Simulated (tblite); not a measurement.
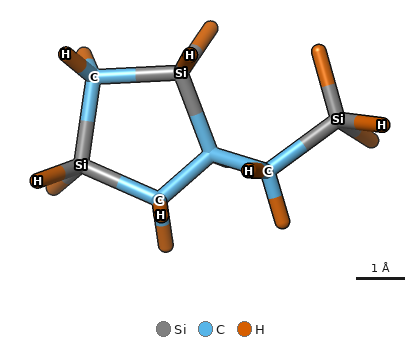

**Figure 1.** The starting structure (stick view, seen on its broad side). Bond lengths as drawn: C–C 1.50 to 1.51 Å, C–H 1.09 to 1.14 Å, C–Si 1.84 to 1.87 Å and H–Si 1.45 to 1.48 Å.

## Geometry relaxation, with input and output: C$_{4}$H$_{14}$Si$_{3}$

System: C$_{4}$H$_{14}$Si$_{3}$.
Method: GFN2-xTB geometry optimisation, gas phase (tblite 0.8.0).

It belongs to a series of runs on one base structure; here: ring closed by a new Si-C bond.

**Input file**
```
{"job": {"kind": "relax", "xc": "GFN2-xTB", "basis": "xTB"}, "charge": 0, "multiplicity": 1}
Si     2.910600     0.520900    -0.337600
C      1.620700    -0.488200     0.529000
C      0.278000    -0.451700    -0.163600
C     -0.640800    -1.304300     0.651400
Si    -2.393000    -0.805700     0.373200
C     -2.308600     0.968700    -0.191800
Si    -0.458700     1.250200    -0.199900
H      3.425600    -0.229700    -1.472400
H      2.373600     1.840200    -0.720700
H      4.042100     0.788900     0.584000
H      1.424500    -0.179200     1.579400
H      1.987800    -1.545900     0.559200
H      0.437500    -0.875900    -1.174500
H     -0.515800    -2.377500     0.351700
H     -0.370700    -1.294400     1.758500
H     -3.127100    -1.658800    -0.547100
H     -3.053000    -0.823900     1.696100
H     -2.722900     1.121000    -1.190300
H     -2.772900     1.644900     0.556100
H     -0.100300     1.880700    -1.466700
H     -0.045400     2.036600     0.980300
```

The first line tells a small driver script what to run in tblite; the rest is the geometry in Å.

Run on 1 CPU thread, shared host.

Command:
```bash
OMP_NUM_THREADS=1 python <driver script> task.json out
```

**Log**
```
step      E/eV     max force
  0    -567.30018    2.427
  1    -567.50650    0.811
  2    -567.57644    0.620
  3    -567.63959    0.598
  4    -567.68750    0.397
  5    -567.70977    0.273
  6    -567.72155    0.200
  7    -567.73058    0.234
  8    -567.74108    0.245
  9    -567.75185    0.282
 10    -567.76040    0.223
 11    -567.76607    0.174
 12    -567.77033    0.165
 13    -567.77431    0.139
 14    -567.77781    0.140
 15    -567.78050    0.127
 16    -567.78234    0.125
 17    -567.78367    0.088
 18    -567.78484    0.086
 19    -567.78601    0.080
 20    -567.78715    0.095
 21    -567.78827    0.094
 22    -567.78951    0.083
 23    -567.79097    0.111
 24    -567.79254    0.122
 25    -567.79401    0.102
 26    -567.79536    0.073
 27    -567.79674    0.084
 28    -567.79823    0.095
 29    -567.79978    0.092
 30    -567.80141    0.088
 31    -567.80322    0.101
 32    -567.80515    0.100
 33    -567.80686    0.082
 34    -567.80815    0.068
 35    -567.80926    0.074
 36    -567.81055    0.093
 37    -567.81209    0.104
 38    -567.81368    0.088
 39    -567.81513    0.086
 40    -567.81653    0.108
 41    -567.81803    0.105
 42    -567.81943    0.096
 43    -567.82055    0.075
 44    -567.82148    0.088
 45    -567.82246    0.117
 46    -567.82367    0.107
 47    -567.82495    0.090
 48    -567.82606    0.065
 49    -567.82707    0.080
 50    -567.82816    0.097
 51    -567.82934    0.094
 52    -567.83050    0.088
 53    -567.83160    0.071
 54    -567.83274    0.075
 55    -567.83407    0.107
 56    -567.83535    0.120
 57    -567.83700    0.094
 58    -567.83839    0.073
 59    -567.83966    0.074
 60    -567.84033    0.079
 61    -567.84133    0.069
 62    -567.84202    0.055
 63    -567.84263    0.048
 64    -567.84307    0.043
 65    -567.84350    0.045
 66    -567.84396    0.055
 67    -567.84447    0.061
 68    -567.84490    0.037
 69    -567.84518    0.032
 70    -567.84537    0.033
 71    -567.84557    0.037
 72    -567.84579    0.036
 73    -567.84600    0.039
 74    -567.84618    0.027
 75    -567.84631    0.022
 76    -567.84641    0.020
 77    -567.84649    0.020
 78    -567.84655    0.023
 79    -567.84660    0.016
 80    -567.84665    0.015
 81    -567.84670    0.015
 82    -567.84676    0.016
 83    -567.84682    0.015
 84    -567.84687    0.014
 85    -567.84690    0.015
 86    -567.84694    0.018
 87    -567.84699    0.021
 88    -567.84705    0.024
 89    -567.84710    0.016
 90    -567.84713    0.009
```

**Trajectory as extended XYZ (Å, eV, eV/Å), 5 of the 91 frames kept, from step=0 to step=90**
```
21
Properties=species:S:1:pos:R:3:forces:R:3 step=0 energy=-567.30018
Si    2.9106    0.5209   -0.3376    1.0230   0.9440   0.1450
C     1.6207   -0.4882    0.5290    0.1740  -0.7520   0.7930
C     0.2780   -0.4517   -0.1636    0.9850  -0.4820  -0.1660
C    -0.6408   -1.3043    0.6514    0.2720  -2.2610   0.8380
Si   -2.3930   -0.8057    0.3732   -1.8180  -0.3640   0.8150
C    -2.3086    0.9687   -0.1918   -0.2700   0.7110   0.2510
Si   -0.4587    1.2502   -0.1999    0.2370   1.5230  -0.3170
H     3.4256   -0.2297   -1.4724    0.0100  -0.0340  -0.2240
H     2.3736    1.8402   -0.7207    0.1190  -0.2150  -0.0550
H     4.0421    0.7889    0.5840   -0.1680  -0.1090  -0.1650
H     1.4245   -0.1792    1.5794    0.5310  -0.1090  -0.5040
H     1.9878   -1.5459    0.5592   -0.2800   0.5710   0.1970
H     0.4375   -0.8759   -1.1745   -0.3890   0.1680   0.2730
H    -0.5158   -2.3775    0.3517    0.0520   0.5480   0.3710
H    -0.3707   -1.2944    1.7585   -0.2940   0.1750  -1.2650
H    -3.1271   -1.6588   -0.5471   -0.0590  -0.1410  -0.2070
H    -3.0530   -0.8239    1.6961   -0.0950  -0.0950  -0.1020
H    -2.7229    1.1210   -1.1903   -0.1480   0.1490   0.4200
H    -2.7729    1.6449    0.5561    0.0080  -0.3880  -0.8290
H    -0.1003    1.8807   -1.4667    0.1270   0.2480  -0.1170
H    -0.0454    2.0366    0.9803   -0.0180  -0.0870  -0.1560
21
Properties=species:S:1:pos:R:3:forces:R:3 step=22 energy=-567.78951
Si    3.0224    0.5251   -0.3506   -0.0110  -0.0130   0.0330
C     1.6737   -0.4797    0.5345   -0.0280  -0.0300  -0.0040
C     0.2827   -0.4426   -0.1097    0.0100  -0.0080   0.0410
C    -0.6886   -1.3634    0.6608    0.0400  -0.0040  -0.0050
Si   -2.5147   -0.8590    0.4257    0.0390  -0.0070   0.0080
C    -2.3215    0.9401   -0.1648    0.0000   0.0520   0.0010
Si   -0.4591    1.3214   -0.2198    0.0200  -0.0360  -0.0020
H     3.5056   -0.1822   -1.5365   -0.0240  -0.0430  -0.0520
H     2.5174    1.8399   -0.7406    0.0060   0.0320  -0.0120
H     4.1471    0.7112    0.5671    0.0530  -0.0270   0.0380
H     1.5897   -0.1272    1.5681   -0.0070   0.0210  -0.0570
H     2.0066   -1.5217    0.6043   -0.0090   0.0070   0.0000
H     0.3769   -0.8418   -1.1290   -0.0250   0.0640   0.0460
H    -0.5200   -2.4060    0.3793    0.0240   0.0290   0.0170
H    -0.4476   -1.3046    1.7269   -0.0280   0.0330  -0.0370
H    -3.2191   -1.6839   -0.5632    0.0350  -0.0180  -0.0360
H    -3.2474   -0.9489    1.6956    0.0030  -0.0020   0.0080
H    -2.7678    1.0745   -1.1468   -0.0020  -0.0120  -0.0150
H    -2.8382    1.6340    0.4914   -0.0340   0.0080   0.0270
H    -0.0741    1.9957   -1.4689   -0.0200  -0.0140   0.0460
H    -0.0330    2.1359    0.9306   -0.0420  -0.0320  -0.0470
21
Properties=species:S:1:pos:R:3:forces:R:3 step=45 energy=-567.82246
Si    3.0804    0.4311   -0.4052    0.0020  -0.0110  -0.0220
C     1.6738   -0.4176    0.5426   -0.0180   0.0080  -0.0030
C     0.2752   -0.3573   -0.0740   -0.0210  -0.0130  -0.0050
C    -0.6597   -1.2831    0.7245   -0.0340   0.0020  -0.0190
Si   -2.4901   -0.9188    0.3629   -0.0440   0.0800  -0.0730
C    -2.3792    0.9136   -0.1647   -0.0060  -0.0180   0.0090
Si   -0.5289    1.3773   -0.1811   -0.0070  -0.0590   0.0310
H     3.3495   -0.2835   -1.6576   -0.0330   0.0240   0.0020
H     2.7719    1.8339   -0.6876   -0.0270  -0.0130  -0.0020
H     4.2773    0.3618    0.4383    0.0350   0.0050  -0.0100
H     1.6279   -0.0085    1.5555   -0.0080   0.0490   0.0070
H     1.9401   -1.4735    0.6659    0.0570  -0.0030  -0.0010
H     0.3402   -0.7495   -1.0971   -0.0010  -0.0180   0.0130
H    -0.4062   -2.3272    0.5312    0.0280  -0.0180   0.0290
H    -0.4749   -1.1173    1.7894   -0.0070  -0.0100   0.0040
H    -3.0162   -1.7613   -0.7211    0.0110   0.0140   0.0190
H    -3.3086   -1.1090    1.5679   -0.0100  -0.0070  -0.0290
H    -2.8284    1.0658   -1.1445    0.0270  -0.0200   0.0270
H    -2.9371    1.5515    0.5177    0.0270  -0.0030  -0.0170
H    -0.1317    2.0962   -1.3963    0.0060  -0.0140  -0.0230
H    -0.1842    2.1923    0.9875    0.0210   0.0240   0.0630
21
Properties=species:S:1:pos:R:3:forces:R:3 step=68 energy=-567.84490
Si    3.0443    0.3950   -0.4797    0.0140   0.0120  -0.0160
C     1.6863   -0.3754    0.5979    0.0170  -0.0040   0.0150
C     0.2819   -0.3592   -0.0062   -0.0040  -0.0070   0.0000
C    -0.6675   -1.2604    0.8002   -0.0250   0.0040   0.0080
Si   -2.4690   -0.9448    0.2717   -0.0070  -0.0320   0.0180
C    -2.3639    0.9042   -0.1750    0.0140   0.0240   0.0060
Si   -0.5179    1.3732   -0.1179    0.0270   0.0140  -0.0050
H     3.0797   -0.2689   -1.7863   -0.0040  -0.0040   0.0070
H     2.8015    1.8265   -0.6678   -0.0050   0.0040   0.0000
H     4.3409    0.2089    0.1826   -0.0270  -0.0020  -0.0100
H     1.6616    0.1339    1.5648    0.0020  -0.0150   0.0270
H     1.9655   -1.4130    0.8111    0.0120  -0.0120  -0.0020
H     0.3464   -0.7754   -1.0188   -0.0100   0.0010  -0.0180
H    -0.3757   -2.3089    0.7001    0.0010   0.0310   0.0090
H    -0.5634   -1.0130    1.8607    0.0110  -0.0190  -0.0060
H    -2.8482   -1.7511   -0.8945    0.0080  -0.0210  -0.0140
H    -3.4059   -1.2141    1.3697    0.0010  -0.0050  -0.0130
H    -2.7850    1.0969   -1.1583   -0.0020  -0.0090  -0.0120
H    -2.9439    1.5062    0.5191    0.0020   0.0340   0.0120
H    -0.0794    2.1089   -1.3099   -0.0060  -0.0050   0.0190
H    -0.1971    2.1476    1.0907   -0.0190   0.0110  -0.0230
21
Properties=species:S:1:pos:R:3:forces:R:3 step=90 energy=-567.84713
Si    3.0296    0.3957   -0.4895   -0.0020   0.0040   0.0020
C     1.6925   -0.3840    0.6081    0.0000   0.0020   0.0010
C     0.2834   -0.3567    0.0146    0.0020  -0.0030  -0.0010
C    -0.6704   -1.2527    0.8211    0.0030  -0.0020  -0.0020
Si   -2.4633   -0.9473    0.2610    0.0010   0.0040  -0.0020
C    -2.3560    0.9063   -0.1751   -0.0010   0.0010  -0.0030
Si   -0.5103    1.3781   -0.1094    0.0000  -0.0040   0.0010
H     3.0285   -0.2646   -1.7979    0.0070  -0.0010  -0.0060
H     2.7841    1.8281   -0.6647   -0.0020   0.0060   0.0020
H     4.3387    0.2034    0.1418    0.0000  -0.0040   0.0000
H     1.6798    0.1110    1.5828    0.0000  -0.0040   0.0050
H     1.9738   -1.4251    0.8030   -0.0020   0.0030  -0.0020
H     0.3402   -0.7723   -0.9995   -0.0080  -0.0030  -0.0030
H    -0.3749   -2.3000    0.7272    0.0040  -0.0030   0.0080
H    -0.5730   -1.0030    1.8812   -0.0050   0.0020  -0.0010
H    -2.7986   -1.7567   -0.9186    0.0040   0.0050   0.0030
H    -3.4283   -1.2323    1.3289   -0.0010  -0.0030   0.0030
H    -2.7719    1.0993   -1.1609   -0.0050   0.0010  -0.0010
H    -2.9376    1.5104    0.5169    0.0020   0.0000  -0.0020
H    -0.0662    2.1034   -1.3046    0.0000   0.0000   0.0000
H    -0.2091    2.1758    1.0878    0.0030  -0.0020  -0.0010
```

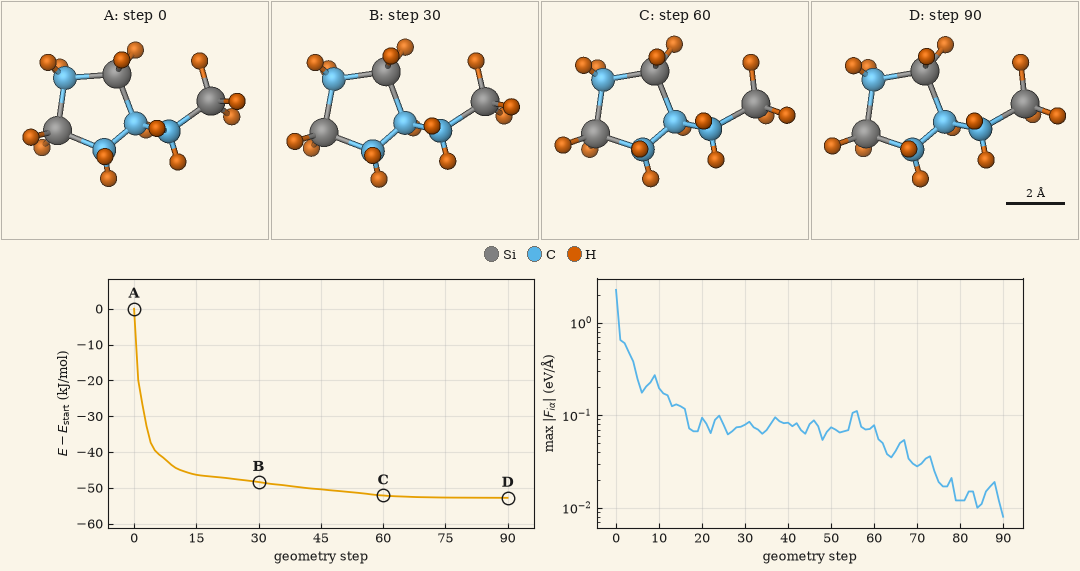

**Figure 2.** Frames of the relaxation (ball-and-stick view, seen at a tilt) above the curves, on which the letters mark them (steps are counted from 0).

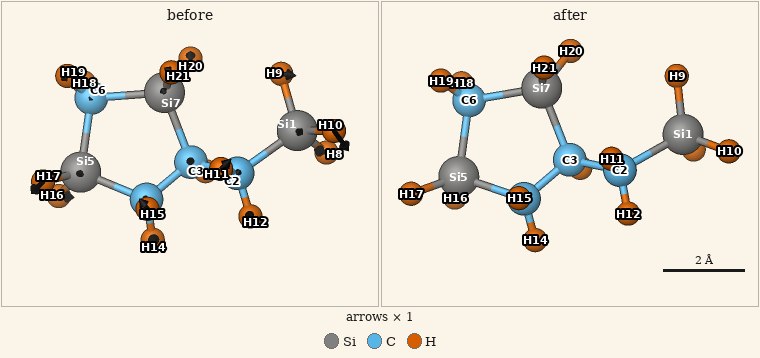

**Figure 3.** Before (left) and after (right) the relaxation, at one scale (ball-and-stick view, seen at a tilt). The black arrows give the displacements, at true length. Over 90 geometry steps the energy falls by 52.8 kJ/mol. Largest force component: 2.3 eV/Å at the start, 0.008 eV/Å at the end. The atom that moves furthest after the best rigid fit is H10 (0.79 Å). Largest moves by element: H 0.79 Å, Si 0.23 Å, C 0.20 Å. Among the contacts that change: C4–Si5 1.843 → 1.903 Å, C3–Si7 1.855 → 1.912 Å, C4–H15 1.140 → 1.093 Å, Si1–C2 1.853 → 1.897 Å. Among the angles that change: H18–C6–H19 111.9° → 105.9°, Si5–C6–Si7 100.9° → 106.7°, C6–Si5–H17 107.6° → 113.1°. (Atoms are counted from 1 in the order of the input.)

**Results in brief**

| quantity | value |
| --- | --- |
| outcome | converged |
| total energy | −567.8471 eV |
| wall time | 1.5 s |
| peak memory | 0.18 GiB |

Hardware: one thread of Arm Neoverse N1. The machine was shared with other jobs.
